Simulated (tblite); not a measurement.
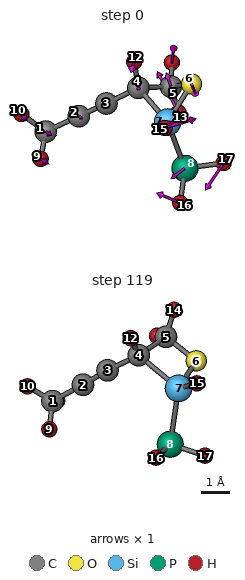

The structure of C5H9OPSi before (top) and after (bottom) a relaxation, at one scale. The purple arrows give the displacements, at their true length.

A ball-and-stick model, seen at a tilt.

Level of theory: tblite, GFN2-xTB geometry optimisation, gas phase. 

Describe what moved and what it gained.

The atom that moves furthest after the best rigid fit is an H atom (1.81 Å). Largest moves by element: H 1.81 Å, O 1.12 Å, P 0.68 Å, C 0.57 Å, Si 0.56 Å. Among the contacts that change: C–O 1.983 → 2.287 Å, C–Si 1.839 → 1.927 Å, H–P 1.462 → 1.385 Å, O–Si 1.727 → 1.655 Å. Among the angles between lasting bonds that change: Si–P–H 112.1° → 94.1°, H–P–H 109.0° → 92.6°, C–C–O 86.5° → 101.1°. Among other motions, torsion angles change about C–O by about 55°, C–C by about 55°, C–Si by about 50°. Over 119 geometry steps the energy falls by 258.8 kJ/mol.

The GFN2-xTB geometry optimisation behind this (17 atoms in its input) took 1.8 s (wall time) on one thread of Arm Neoverse N1, with a peak memory of 0.18 GiB. The host was shared, so the time is rough.
